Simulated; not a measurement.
## Atomic calculation, with input and output: Bi (charge +0.75)

- system: Bi with charge +0.75 in the configuration [Xe] 4f14 5d10 6s2 6p2.25 (6p: 1.75 up, 0.5 down).
- method: scalar-relativistic Kohn-Sham, r2SCAN, spin-polarised, spherical densities, finite nucleus (the in-house radial solver)

Results in brief:

```
                       quantity                      value
                        outcome                  converged
                   total energy        −21526.6192 hartree
                 kinetic energy         24399.9737 hartree
        electron–nucleus energy        −53776.3850 hartree
                 Hartree energy          8244.7566 hartree
    exchange–correlation energy        −394.964554 hartree
radius at density 0.001 e/bohr³                  4.43 bohr
                 SCF iterations                         11
                       hardware  1 CPU thread, shared host
```

Input:
```
Z 83
configuration [Hg] 6p1.75 6p0.5
relativity scalar-relativistic
functional r2scan,r2scan
spin polarised
nucleus finite rms 5.5211 fm
c 137.035999084
```

Energies in input and log are in hartree, lengths in bohr (the nuclear radius in fm).

Output:
```
1s      1   1.0000       -3334.40262888
2s      1   1.0000        -600.43541586
2p      1   3.0000        -513.70689926
3s      1   1.0000        -145.55619808
3p      1   3.0000        -120.67266254
3d      1   5.0000         -95.59002616
4s      1   1.0000         -33.84696395
4p      1   3.0000         -25.65955154
4d      1   5.0000         -16.24187880
4f      1   7.0000          -5.89187789
5s      1   1.0000          -6.12793180
5p      1   3.0000          -3.83178330
5d      1   5.0000          -1.24460936
6s      1   1.0000          -0.77273180
6p      1   1.7500          -0.37722733
1s      2   1.0000       -3334.40158491
2s      2   1.0000        -600.43541849
2p      2   3.0000        -513.70643139
3s      2   1.0000        -145.55591169
3p      2   3.0000        -120.67224961
3d      2   5.0000         -95.58963156
4s      2   1.0000         -33.84614344
4p      2   3.0000         -25.65871623
4d      2   5.0000         -16.24091188
4f      2   7.0000          -5.89073036
5s      2   1.0000          -6.12526536
5p      2   3.0000          -3.83030770
5d      2   5.0000          -1.24012853
6s      2   1.0000          -0.73180483
6p      2   0.5000          -0.32904205
Etot -21526.619229675718
Ekin 24399.973738089146
Encl -53776.384988806414
Eh 8244.756574637344
Exc -394.9645535957946
err 2.9492933087178267e-06
it 11
```

Orbitals:

| orbital | occupation | energy (eV) | ⟨r⟩ (bohr) | outer maximum (bohr) |
| --- | --- | --- | --- | --- |
| 1s up | 1 | −90733.7 | 0.01580 | 0.00966 |
| 1s down | 1 | −90733.7 | 0.01580 | 0.00966 |
| 2s down | 1 | −16338.7 | 0.06648 | 0.0562 |
| 2s up | 1 | −16338.7 | 0.06648 | 0.0562 |
| 2p up | 3 | −13978.7 | 0.06055 | 0.0469 |
| 2p down | 3 | −13978.7 | 0.06055 | 0.0469 |
| 3s up | 1 | −3960.8 | 0.1715 | 0.158 |
| 3s down | 1 | −3960.8 | 0.1715 | 0.158 |
| 3p up | 3 | −3283.7 | 0.1736 | 0.159 |
| 3p down | 3 | −3283.7 | 0.1736 | 0.159 |
| 3d up | 5 | −2601.1 | 0.1575 | 0.130 |
| 3d down | 5 | −2601.1 | 0.1575 | 0.130 |
| 4s up | 1 | −921.023 | 0.3770 | 0.356 |
| 4s down | 1 | −921.000 | 0.3770 | 0.356 |
| 4p up | 3 | −698.232 | 0.4022 | 0.376 |
| 4p down | 3 | −698.209 | 0.4022 | 0.376 |
| 4d up | 5 | −441.964 | 0.4223 | 0.381 |
| 4d down | 5 | −441.938 | 0.4223 | 0.381 |
| 5s up | 1 | −166.750 | 0.8337 | 0.772 |
| 5s down | 1 | −166.677 | 0.8339 | 0.772 |
| 4f up | 7 | −160.326 | 0.4411 | 0.343 |
| 4f down | 7 | −160.295 | 0.4411 | 0.343 |
| 5p up | 3 | −104.268 | 0.9496 | 0.860 |
| 5p down | 3 | −104.228 | 0.9497 | 0.860 |
| 5d up | 5 | −33.868 | 1.234 | 1.03 |
| 5d down | 5 | −33.746 | 1.228 | 1.03 |
| 6s up | 1 | −21.027 | 2.164 | 1.88 |
| 6s down | 1 | −19.913 | 2.130 | 1.86 |
| 6p up | 1.75 | −10.265 | 2.817 | 2.39 |
| 6p down | 0.5 | −8.954 | 2.849 | 2.37 |

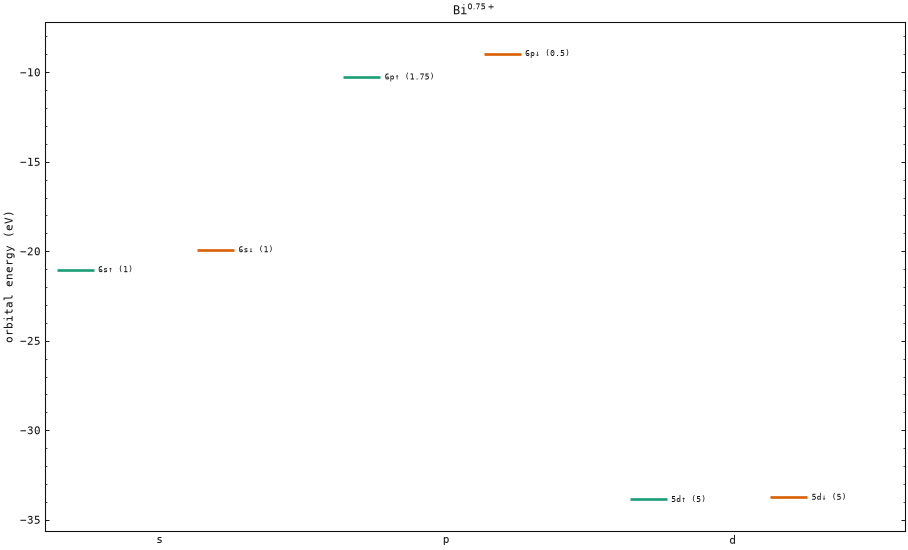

**Figure 1.** The outer levels are drawn (occupations in brackets, up spins at the left of each column and down spins at the right). The highest occupied level is 6p down at −8.95 eV. The highest 4 occupied levels, from the top down, are 6p down (−8.95 eV), 6p up (−10.3 eV), 6s down (−19.9 eV), 6s up (−21.0 eV). The largest exchange splitting (down less up) among the shells drawn in both spins is that of 6p, 1.31 eV.

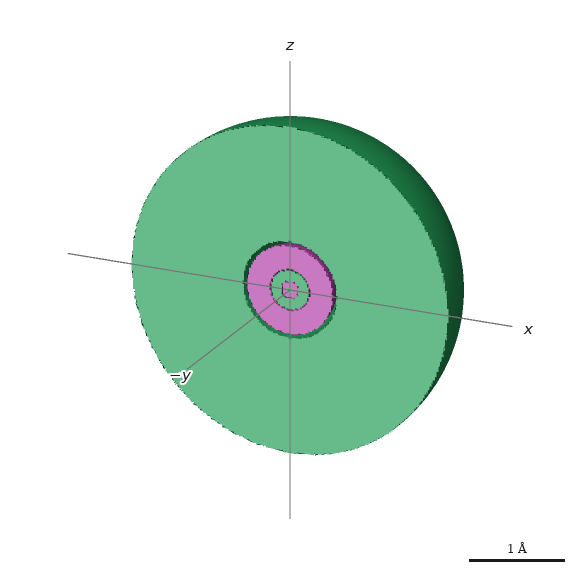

**Figure 2.** The 6s orbital of down spin. The radial function comes from the spherical calculation and is multiplied by a real spherical harmonic; the overall sign is chosen so that the largest lobe of P(r) is positive; at the scalar-relativistic level it is the large component. The surface of constant |ψ| that holds about 95 % of the electron is drawn, green where ψ is positive and pink where it is negative, with the half in front of the xz plane cut away and the cut face painted. It has no angular node and 5 radial nodes, at r = 0.0183, 0.0740, 0.190, 0.427 and 0.985 bohr. The outermost maximum of P² lies at 1.86 bohr, ⟨r⟩ = 2.13 bohr, 90 % of the charge lies within 3.10 bohr, and the eigenvalue is −19.9 eV, with 1 electron in the shell for this spin.

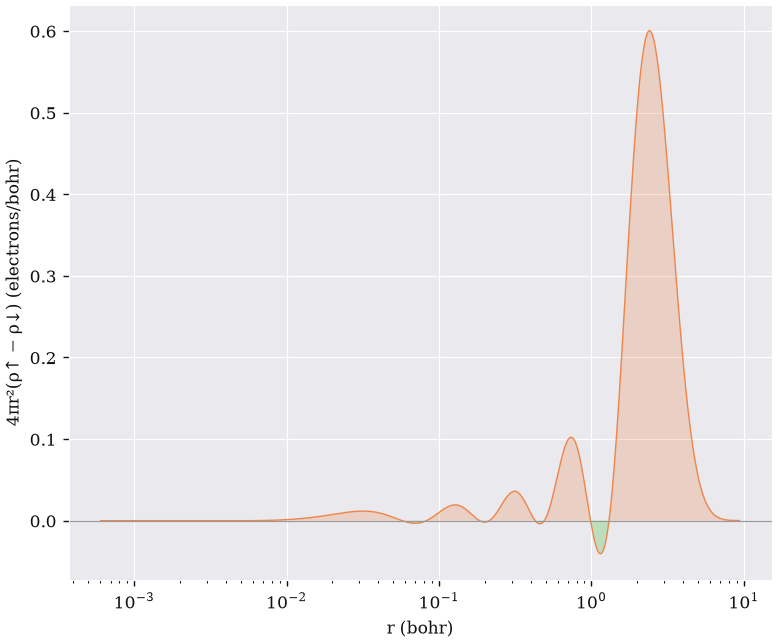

**Figure 3.** The radial spin density. The curve integrates to 1.25 unpaired electrons, held by 6p (+1.25). Its largest value, 0.600 electrons/bohr, lies near r = 2.4 bohr. Regions of the opposite sign hold 0.0087 electrons in all, from the polarisation of filled shells.

Cost: the run behind this took 0.34 s of wall time on one thread (processor not recorded).
